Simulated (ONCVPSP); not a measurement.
**Pseudopotential generation for lutetium: ONCV, LDA (Perdew-Wang 92)**

Do these settings give a usable potential? It is generated, then checked for transferability, scattering, ghosts and hardness.

Program: ONCVPSP 4.0.1. Reference atom: LDA (Perdew-Wang 92), scalar-relativistic, spherical and spin-unpolarised. All values are calculated.

## 1. Starting point

Typed settings, in words:

```json
{
  "element": "lutetium (Lu, Z = 71)",
  "type": "optimised norm-conserving Vanderbilt (ONCV)",
  "frozen core": "[Kr] 4d10",
  "valence charge": "25",
  "reference configuration": "4f14 5s2 5p6 5d1 6s0.5 (charge +1.5)",
  "partial waves": "5s+6s: rc 2.15 bohr, ncon 3, nbas 7, qcut 5.1 1/bohr, 2 projectors; 5p: rc 2.15 bohr, ncon 4, nbas 7, qcut 5 1/bohr, 1 projector; 5d: rc 3.25 bohr, ncon 4, nbas 9, qcut 4.6 1/bohr, 2 projectors, debl 1.7 Ha; 4f: rc 1.10 bohr, ncon 4, nbas 8, qcut 13.3 1/bohr, 2 projectors, debl 3.5 Ha",
  "local potential": "polynomial inside 0.95 bohr (lpopt 3, dvloc0 6 Ha)",
  "core correction": "Teter function, fcfact 5, rcfact 1.45"
}
```

The nodes and maxima of the atom's own shells, from an earlier all-electron run, set the scale for the radii.

All-electron outer shells of the reference configuration (LDA (PZ), scalar-relativistic, ld1.x):

| shell | level (eV) | outermost node (bohr) | outermost maximum (bohr) |
| --- | --- | --- | --- |
| 4d | -202.42 | 0.23 | 0.48 |
| 5s | -71.91 | 0.57 | 1.04 |
| 5p | -42.47 | 0.61 | 1.19 |
| 4f | -20.51 | – | 0.47 |
| 6s | -13.57 | 1.40 | 2.82 |
| 5d | -11.66 | 0.68 | 1.78 |
| 6p | -8.79 | 1.70 | 3.62 |

## 2. Generation

Input file Lu.dat:

```
# ATOM AND REFERENCE CONFIGURATION
# atsym  z   nc   nv     iexc    psfile
  Lu 71.00    9    5  -001012      upf
#
#   n    l    f
    1    0    2.00
    2    0    2.00
    2    1    6.00
    3    0    2.00
    3    1    6.00
    3    2   10.00
    4    0    2.00
    4    1    6.00
    4    2   10.00
    4    3   14.00
    5    0    2.00
    5    1    6.00
    5    2    1.00
    6    0    0.50
#
# PSEUDOPOTENTIAL AND OPTIMIZATION
# lmax
    3
#
#   l,   rc,      ep,       ncon, nbas, qcut
    0    2.15    0.00    3    7    5.10
    1    2.15    0.00    4    7    5.00
    2    3.25    0.00    4    9    4.60
    3    1.10    0.00    4    8   13.30
#
# LOCAL POTENTIAL
# lloc, lpopt,  rc(5),   dvloc0
    4    3    0.95    6.00
#
# VANDERBILT-KLEINMAN-BYLANDER PROJECTORs
# l, nproj, debl
    0    2    0.50
    1    1    0.50
    2    2    1.70
    3    2    3.50
#
# MODEL CORE CHARGE
# icmod, fcfact, rcfact
    3    5.00    1.45
#
# LOG DERIVATIVE ANALYSIS
# epsh1, epsh2, depsh
   -4.00    5.00    0.02
#
# OUTPUT GRID
# rlmax, drl
    6.00    0.01
#
# TEST CONFIGURATIONS
# ncnf
    4
# nvcnf
#   n    l    f
    5
    4    3   14.00
    5    0    2.00
    5    1    6.00
    5    2    1.00
    6    0    2.00
#
    5
    4    3   14.00
    5    0    2.00
    5    1    6.00
    5    2    1.00
    6    0    1.00
#
    5
    4    3   14.00
    5    0    2.00
    5    1    6.00
    5    2    1.00
    6    0    0.00
#
    5
    4    3   14.00
    5    0    2.00
    5    1    5.00
    5    2    1.00
    6    0    2.00
#
```

Launch:

```bash
$ oncvpsp.x < Lu.dat > Lu.out
```

What the program wrote to Lu.out (without the consistency checks and plot data):

```text
ONCVPSP  (Optimized Norm-Conservinng Vanderbilt PSeudopotential)
scalar-relativistic version 4.0.1

#   n    l    f        energy (Ha)
    1    0    2.00    -2.3226401E+03
    2    0    2.00    -3.9573617E+02
    2    1    6.00    -3.4831904E+02
    3    0    2.00    -8.9965434E+01
    3    1    6.00    -7.5738626E+01
    3    2   10.00    -5.8630676E+01
    4    0    2.00    -1.8200506E+01
    4    1    6.00    -1.3530110E+01
    4    2   10.00    -7.4386712E+00
    4    3   14.00    -7.5385050E-01
    5    0    2.00    -2.6428989E+00
    5    1    6.00    -1.5610362E+00
    5    2    1.00    -4.2834061E-01
    6    0    0.50    -4.9846179E-01

Reference configufation results
  iterations    33
  all-electron total energy (Ha)   -1.45540233D+04

Begin loop to  construct optimized pseudo wave functions
and semi-local pseudopoentials for all angular momenta

Calculating optimized projector #   1

 for l=   0

    Fraction of norm inside rc  0.981093
    Optimizing pswf for qcut=   5.10 a_B^-1,  ecut=  12.99 Ha
    Residual kinetic energy error=  2.89D-06 Ha

    Energy error per electron        Cutoff
         Ha          eV             Ha
         0.01000     0.27211        3.97
         0.00100     0.02721        5.31
         0.00010     0.00272        8.71
         0.00001     0.00027       11.55

Calculating optimized projector #   2

 for l=   0

    Fraction of norm inside rc  0.136631
    Optimizing pswf for qcut=   5.10 a_B^-1,  ecut=  12.99 Ha
    Residual kinetic energy error=  1.57D-05 Ha

    Energy error per electron        Cutoff
         Ha          eV             Ha
         0.01000     0.27211        3.41
         0.00100     0.02721        6.66
         0.00010     0.00272       10.88
         0.00001     0.00027       15.33

Calculating optimized projector #   1

 for l=   1

    Fraction of norm inside rc  0.924439
    Optimizing pswf for qcut=   5.00 a_B^-1,  ecut=  12.51 Ha
    Residual kinetic energy error=  1.34D-05 Ha

    Energy error per electron        Cutoff
         Ha          eV             Ha
         0.01000     0.27211        7.28
         0.00100     0.02721        9.42
         0.00010     0.00272       11.12
         0.00001     0.00027       13.39

   Wellstate for l =  2  n =  8
     eigenvalue =   1.2717
     asymptotic potential =   1.7717
     half-point radius =  6.2235

Calculating optimized projector #   1

 for l=   2

    Fraction of norm inside rc  0.828001
    Optimizing pswf for qcut=   4.61 a_B^-1,  ecut=  10.61 Ha
    Residual kinetic energy error=  1.18D-06 Ha

    Energy error per electron        Cutoff
         Ha          eV             Ha
         0.01000     0.27211        5.73
         0.00100     0.02721        7.35
         0.00010     0.00272        8.59
         0.00001     0.00027        9.61

Calculating optimized projector #   2

 for l=   2

    Fraction of norm inside rc  0.202454
    Optimizing pswf for qcut=   4.61 a_B^-1,  ecut=  10.61 Ha
    Residual kinetic energy error=  3.52D-05 Ha

    Energy error per electron        Cutoff
         Ha          eV             Ha
         0.01000     0.27211        6.94
         0.00100     0.02721        8.61
         0.00010     0.00272        9.97
         0.00001     0.00027       18.33

   Wellstate for l =  3  n =  6
     eigenvalue =   2.7461
     asymptotic potential =   3.2461
     half-point radius =  2.7178

Calculating optimized projector #   1

 for l=   3

    Fraction of norm inside rc  0.856555
    Optimizing pswf for qcut=  13.30 a_B^-1,  ecut=  88.39 Ha
    Residual kinetic energy error=  1.85D-03 Ha

    Energy error per electron        Cutoff
         Ha          eV             Ha
         0.01000     0.27211       79.97
         0.00100     0.02721      111.00
         0.00010     0.00272      225.71
         0.00001     0.00027      345.89

Calculating optimized projector #   2

 for l=   3

    Fraction of norm inside rc  0.045773
    Optimizing pswf for qcut=  13.30 a_B^-1,  ecut=  88.39 Ha
    Residual kinetic energy error=  1.64D-03 Ha

    Energy error per electron        Cutoff
         Ha          eV             Ha
         0.01000     0.27211       77.42
         0.00100     0.02721       93.60
         0.00010     0.00272      243.89
         0.00001     0.00027      285.90

Construct Vanderbilt / Kleinmman-Bylander projectors

B matrix Hermiticity error, ll=   0
   1   2    2.5914E-04

  Orthonormal projector coefficients  8.9913E+00  1.4483E+00

B matrix Hermiticity error, ll=   2
   1   2    7.2545E-05

  Orthonormal projector coefficients  5.1673E+00 -4.7221E-01

B matrix Hermiticity error, ll=   3
   1   2   -7.3683E-04

  Orthonormal projector coefficients -2.6539E+01 -9.5620E+00

Model core correction analysis
  based on d2Exc/dn_idn_j

d2excae - all-electron derivatives

   -2.081029D-02   -1.162871D-02   -8.689759D-03   -3.263484D-03
   -1.500156D-03
   -1.162858D-02   -2.424177D-02   -2.152278D-02   -9.309228D-03
   -2.545082D-03
   -8.689645D-03   -2.152275D-02   -2.210092D-02   -1.358673D-02
   -5.076408D-03
   -3.263313D-03   -9.309042D-03   -1.358594D-02   -2.339105D-02
   -2.550392D-02
   -1.499665D-03   -2.544725D-03   -5.073887D-03   -2.545889D-02
   -4.313858D-02

d2excps - pseudofunction derivatives with no core correction

   -3.793289D-02   -2.185200D-02   -1.306172D-02   -3.140105D-03
   -2.427159D-03
   -2.185205D-02   -2.412457D-02   -1.989646D-02   -8.061709D-03
   -2.748794D-03
   -1.306168D-02   -1.989635D-02   -2.228540D-02   -1.355903D-02
   -4.943618D-03
   -3.139917D-03   -8.061404D-03   -1.355809D-02   -2.509631D-02
   -2.594834D-02
   -2.426696D-03   -2.748534D-03   -4.941114D-03   -2.590360D-02
   -4.309320D-02

rms 2nd derivative error    4.707749E-03

rmatch, rhocmatch    0.6116   82.7565

Teter function model core charge with specified parameters

d2excps - pseudofunction derivatives with core correction

   -2.331040D-02   -1.476693D-02   -1.020448D-02   -2.920262D-03
   -1.703335D-03
   -1.476689D-02   -1.814305D-02   -1.782948D-02   -7.851417D-03
   -2.129451D-03
   -1.020437D-02   -1.782933D-02   -2.105308D-02   -1.339939D-02
   -4.772322D-03
   -2.920068D-03   -7.851104D-03   -1.339844D-02   -2.506871D-02
   -2.593364D-02
   -1.702849D-03   -2.129085D-03   -4.769817D-03   -2.588889D-02
   -4.302489D-02

rms 2nd derivative error    2.044285E-03

Pseudoatom total energy -266.001380

Diagnostic tests using Vanderbilt-Kleinman-Bylander pseudopotentials
  1 or more projectors used as specified by nproj input data

   l    rcore       rmatch      e in        delta e   norm test  slope test

   0   2.1609610   2.2265725  -2.6428989   0.0000061   1.0001902   1.0001769
   0   2.1609610   2.2265725  -0.4984618   0.0000079   1.0000466   0.9999850

   1   2.1609610   2.2265725  -1.5610362  -0.0000006   0.9999979   0.9999997

   2   3.2651836   3.3643216  -0.4283406  -0.0000004   1.0000279   1.0000316
   2   3.2651836   3.3643216   1.2716594   0.0000031   1.0000618   1.0000618

   3   1.1057911   1.1393653  -0.7538505   0.0000023   1.0004062   1.0003977
   3   1.1057911   1.1393653   2.7461495   0.0002084   1.0005351   1.0005351

 Testing for bound ghosts
   n   l    E NL Schr. Eq   E Basis Diag.   E Cutoff

   1   0       -2.642893       -2.642785     40.97
   2   0       -0.498454       -0.490004     40.97

   2   1       -1.561037       -1.560919     33.45

   3   2       -0.428341       -0.428311     41.63

   4   3       -0.753848       -0.751740    318.23

 Testing for highly-localized positive-energy ghosts
       l    <radius>/rc     E Basis Diag.   E Cutoff

       0        0.618271        1.730850     40.97  WARNING - GHOST(+)

Test configuration 0

   n   l     f        eae           eps        diff
   1   0  2.0000-2322.64014806
   2   0  2.0000 -395.73617160
   2   1  6.0000 -348.31903821
   3   0  2.0000  -89.96543367
   3   1  6.0000  -75.73862619
   3   2 10.0000  -58.63067649
   4   0  2.0000  -18.20050586
   4   1  6.0000  -13.53010954
   4   2 10.0000   -7.43867118
   4   3 14.0000   -0.75385050   -0.75384818    2.31D-06
   5   0  2.0000   -2.64289893   -2.64289279    6.14D-06
   5   1  6.0000   -1.56103621   -1.56103686   -6.48D-07
   5   2  1.0000   -0.42834061   -0.42834098   -3.77D-07
   6   0  0.5000   -0.49846179   -0.49845393    7.86D-06

    Total energies and differences
      AE_ref= -1.45540233D+04  AE_tst= -1.45540233D+04  dif=  0.00D+00
      PS_ref= -2.66001380D+02  PS_tst= -2.66001380D+02  dif=  1.15D-09
      PSP excitation error= -1.15D-09

Test configuration 1

   n   l     f        eae           eps        diff
   1   0  2.0000-2322.24401022
   2   0  2.0000 -395.34228848
   2   1  6.0000 -347.92501309
   3   0  2.0000  -89.57247164
   3   1  6.0000  -75.34564769
   3   2 10.0000  -58.23769575
   4   0  2.0000  -17.80721084
   4   1  6.0000  -13.13671423
   4   2 10.0000   -7.04521596
   4   3 14.0000   -0.36053176   -0.35749291    3.04D-03
   5   0  2.0000   -2.24892546   -2.24742198    1.50D-03
   5   1  6.0000   -1.16815000   -1.16762140    5.29D-04
   5   2  1.0000   -0.07043607   -0.07050414   -6.81D-05
   6   0  2.0000   -0.17645374   -0.17637268    8.11D-05

    Total energies and differences
      AE_ref= -1.45540233D+04  AE_tst= -1.45545224D+04  dif= -4.99D-01
      PS_ref= -2.66001380D+02  PS_tst= -2.66500544D+02  dif= -4.99D-01
      PSP excitation error=  3.13D-05

Test configuration 2

   n   l     f        eae           eps        diff
   1   0  2.0000-2322.49614261
   2   0  2.0000 -395.59307610
   2   1  6.0000 -348.17588186
   3   0  2.0000  -89.82281285
   3   1  6.0000  -75.59599748
   3   2 10.0000  -58.48803200
   4   0  2.0000  -18.05772098
   4   1  6.0000  -13.38727143
   4   2 10.0000   -7.29579074
   4   3 14.0000   -0.61103807   -0.60987992    1.16D-03
   5   0  2.0000   -2.49978244   -2.49926716    5.15D-04
   5   1  6.0000   -1.41861509   -1.41844370    1.71D-04
   5   2  1.0000   -0.29946082   -0.29952617   -6.54D-05
   6   0  1.0000   -0.38539707   -0.38532937    6.77D-05

    Total energies and differences
      AE_ref= -1.45540233D+04  AE_tst= -1.45542440D+04  dif= -2.21D-01
      PS_ref= -2.66001380D+02  PS_tst= -2.66222177D+02  dif= -2.21D-01
      PSP excitation error=  4.62D-05

Test configuration 3

   n   l     f        eae           eps        diff
   1   0  2.0000-2322.79349022
   2   0  2.0000 -395.88840786
   2   1  6.0000 -348.47135001
   3   0  2.0000  -90.11703373
   3   1  6.0000  -75.89023649
   3   2 10.0000  -58.78231465
   4   0  2.0000  -18.35232717
   4   1  6.0000  -13.68200396
   4   2 10.0000   -7.59062942
   4   3 14.0000   -0.90571915   -0.90712491   -1.41D-03
   5   0  2.0000   -2.79517797   -2.79575885   -5.81D-04
   5   1  6.0000   -1.71226455   -1.71246920   -2.05D-04
   5   2  1.0000   -0.56362515   -0.56351484    1.10D-04

    Total energies and differences
      AE_ref= -1.45540233D+04  AE_tst= -1.45537455D+04  dif=  2.78D-01
      PS_ref= -2.66001380D+02  PS_tst= -2.65723487D+02  dif=  2.78D-01
      PSP excitation error= -1.12D-04

Test configuration 4

   n   l     f        eae           eps        diff
   1   0  2.0000-2322.71742585
   2   0  2.0000 -395.80116338
   2   1  6.0000 -348.38565757
   3   0  2.0000  -90.01928073
   3   1  6.0000  -75.79275189
   3   2 10.0000  -58.68548730
   4   0  2.0000  -18.25791713
   4   1  6.0000  -13.58874576
   4   2 10.0000   -7.49842719
   4   3 14.0000   -0.80937479   -0.81259229   -3.22D-03
   5   0  2.0000   -2.68795134   -2.68978632   -1.83D-03
   5   1  5.0000   -1.58696228   -1.58969558   -2.73D-03
   5   2  1.0000   -0.39747951   -0.39421224    3.27D-03
   6   0  2.0000   -0.43664553   -0.43669990   -5.44D-05

    Total energies and differences
      AE_ref= -1.45540233D+04  AE_tst= -1.45531539D+04  dif=  8.69D-01
      PS_ref= -2.66001380D+02  PS_tst= -2.65129413D+02  dif=  8.72D-01
      PSP excitation error= -2.58D-03
```

Run time: 4.8 s. Hardware: 1 thread, shared host.

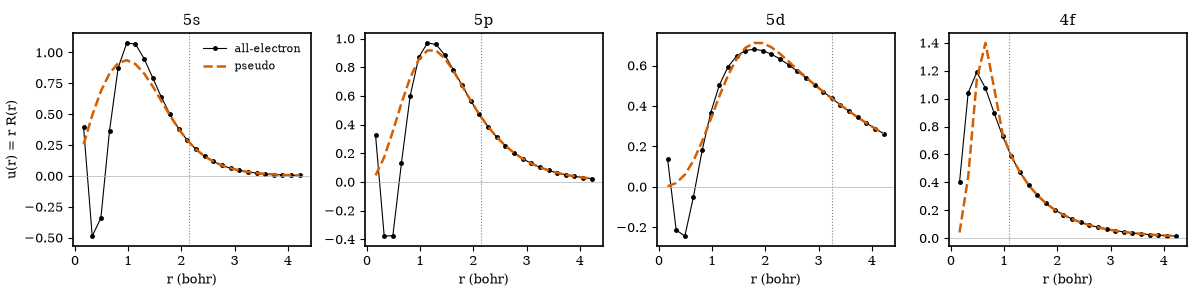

All-electron and pseudo partial waves (5s, 5p, 5d, 4f), with the matching radii dotted. The curves join 26 sampled radii, too few to resolve the innermost nodes.

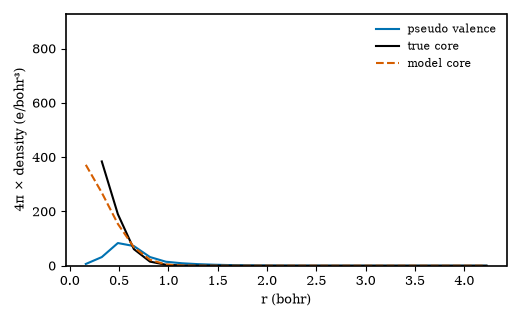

Valence density, true core and model core. The true core is left out near the nucleus, where the program caps it.

## 3. The configuration tests of the same run

The tests as a table, with energies relative to 4f14 5s2 5p6 5d1 6s0.5.

```tsv
valence configuration	charge	ΔE all-electron (eV)	error AE − PS (meV)
4f14 5s2 5p6 5d1 6s2	0	-13.582	+0.9
4f14 5s2 5p6 5d1 6s1	+1	-6.007	+1.3
4f14 5s2 5p6 5d1 6s0	+2	7.559	-3.0
4f14 5s2 5p5 5d1 6s2	+1	23.657	-70
```

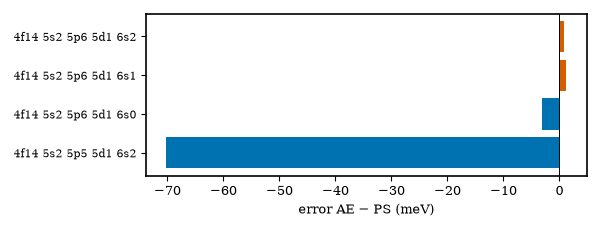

Error of the potential in each test configuration.

## 4. Logarithmic derivatives

Taken from the files of the generation run. The phase is arctan(r·R′/R) of the radial function R, unwrapped, with energies in Ha. A pole is an energy at which the radial function vanishes at the test radius. The pseudo phase is shifted by a multiple of π to meet the all-electron one at the reference energy. Levels narrower than the energy grid can be missing from the poles. The last column is the largest difference on the grid between −0.5 and +0.5 Ha.

```tsv
channel	radius (bohr)	reference (Ha)	poles AE	poles PS	window around the reference with phases within 0.05 rad (Ha)	largest difference near zero (rad)
s	2.19	-0.50	-2.52, 2.72	-2.52, 1.67, 3.14	below 1.5	0.007
p	2.19	-1.56	-1.26, 3.89	-1.27, 2.12	below -0.2	0.383
d	3.30	-0.43	-0.26, 1.63, 4.76	-0.26, 1.63	below 2.6	0.027
f	1.12	-0.75	0.11	0.11	the whole range	0.000
```

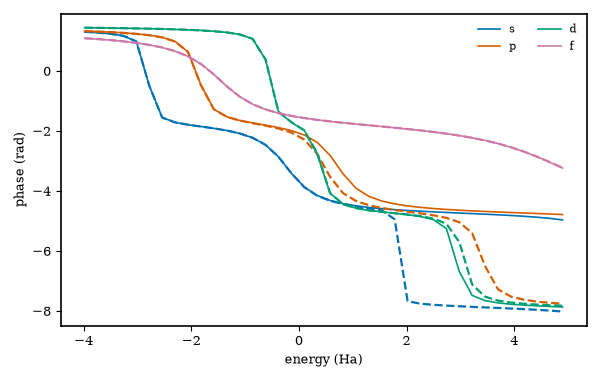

All-electron (solid) and pseudo (dashed) phases against energy.

## 5. Convergence and ghost test

Read off the output, the cutoffs (Ha) at which the residual kinetic energy of the hardest occupied pseudo-wave falls to 1 and 0.1 mHa per electron: 111 Ha and 226 Ha.

The program's own ghost test: no bound ghost flagged; GHOST(+) flagged for s at 47.1 eV.

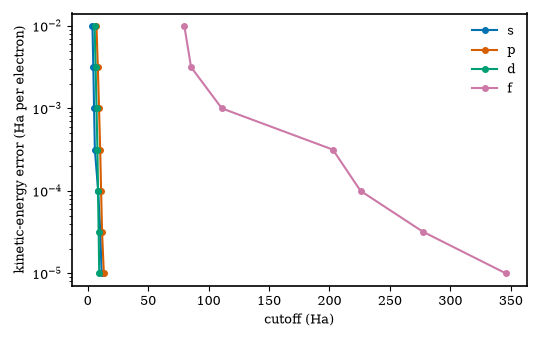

Convergence profile of the first projector's wave in each channel.

## 6. Results

```
                                                quantity                              value
  cutoffs for 1 and 0.1 mHa per electron, occupied waves                  111 Ha and 226 Ha
                                            bound ghosts                         none found
                                          GHOST(+) flags                         s at 47 eV
                            largest test error (AE − PS)  -70 meV, for 4f14 5s2 5p5 5d1 6s2
largest phase difference near zero energy, channels read                          0.383 rad
 rms error of d²Exc/dn², without and with the model core                  4.71 and 2.04 mHa
```

**Reading.** By total energies transferability is fair: the largest error is 70 meV on 23.7 eV, for 4f14 5s2 5p5 5d1 6s2. It counts as very hard, with 111 Ha needed at the looser tolerance. At the looser tolerance the 4f wave is the slowest; 5p needs 9 Ha. No bound ghost shows below the valence levels. Of the channels read, p scatters worst near zero energy, by up to 0.38 rad. The program also flags highly localised states, GHOST(+) (s). All of this concerns the isolated atom, not yet a solid.
